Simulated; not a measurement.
Molecular dynamics, with input and output: BSiH5SOF2

The run: molecular dynamics of BSiH5SOF2. Method and program: UKS BHLYP-D4/STO-3G.

It belongs to a series of runs on one base structure; here: dynamics from the start.

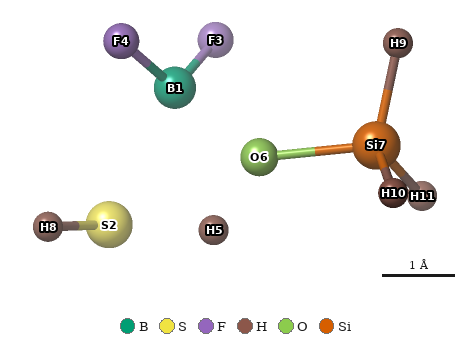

The input geometry (ball-and-stick view, seen at a tilt; atoms are numbered from 1 in the order of the input).

### The input
```yaml
crystal:
  periodic: [false, false, false]
  atoms:
    - { symbol: B, position_ang: [-1.1822, -0.6985, 0.0306] }
    - { symbol: S, position_ang: [-0.0699, -2.1479, 1.264] }
    - { symbol: F, position_ang: [-1.3416, -1.0701, -1.2185] }
    - { symbol: F, position_ang: [-2.2005, -0.1769, 0.6786] }
    - { symbol: H, position_ang: [0.7244, -0.5832, 0.8982] }
    - { symbol: O, position_ang: [0.2082, 0.3451, 0.1939] }
    - { symbol: Si, position_ang: [0.9677, 1.3287, -0.8847] }
    - { symbol: H, position_ang: [-0.5988, -1.7169, 2.409] }
    - { symbol: H, position_ang: [-0.0427, 1.8438, -1.7963] }
    - { symbol: H, position_ang: [1.5481, 2.3442, -0.0092] }
    - { symbol: H, position_ang: [1.9875, 0.5318, -1.5656] }
magnetization:
  spin_polarized: true
basis:
  gaussian: { orbitals: STO-3G }
hamiltonian:
  xc: bhlyp
  dispersion: d4
md:
  timestep: 0.5
  n_steps: 150
  ensemble: nve
  temperature: 300.0
  initial_velocities: maxwell_boltzmann
  seed: 311739
```

Run on 1 thread of Arm Neoverse V2, 112 GiB of memory available, shared host.

Command:
```bash
dft run input.yaml --threads 1 --pin off --max-ram 2048MiB --backend cpu --events-out ev --progress --plain --runs-dir out
```

### The program's output
```
Error: YAML parse error: error: line 20 column 7: hamiltonian.xc: unknown variant `bhlyp`, expected one of `lda`, `lda-pw`, `pw92`, `pbe`, `pbesol`, `rpbe`, `revpbe`, `blyp`, `pbe0`, `revpbe0`, `b3lyp`, `b3lyp5`, `hse06`, `wpbeh`, `hiss`, `lc_wpbe`, `cam_b3lyp`, `hf`, `r2scan`, `r2scanh`, `r2scan0`, `r2scan50`
  --> <input>:20:7
   |
18 |   gaussian: { orbitals: STO-3G }
19 | hamiltonian:
20 |   xc: bhlyp
   |       ^ hamiltonian.xc: unknown variant `bhlyp`, expected one of `lda`, `lda-pw`, `pw92`, `pbe`, `pbesol`, `rpbe`, `revpbe`, `blyp`, `pbe0`, `revpbe0`, `b3lyp`, `b3lyp5`, `hse06`, `wpbeh`, `hiss`, `lc_wpbe`, `cam_b3lyp`, `hf`, `r2scan`, `r2scanh`, `r2scan0`, `r2scan50`
21 |   dispersion: d4
22 | md:
   |
```

### Outcome

- outcome: refused by the program

### Diagnosis

The program refused the input: “YAML parse error: error: line 20 column 7: hamiltonian.xc: unknown variant `bhlyp`, expected one of `lda`, `lda-pw`, `pw92`, `pbe`, `pbesol`, `rpbe`, `revpbe`, `blyp`, `pbe0`, `revpbe0`, `b3lyp`, `b3lyp5`, `hse06`, `wpbeh`, `hiss`, `lc_wpbe`, `cam_b3lyp`, `hf`, `r2scan`, `r2scanh`, `r2scan0`, `r2scan50` --> …”

Cost: the BHLYP-D4/STO-3G dynamics run behind this (11 atoms in its input) lasted 0.01 s of wall time on one thread of Arm Neoverse V2. The machine was shared, so the time is rough. The program was a development build.
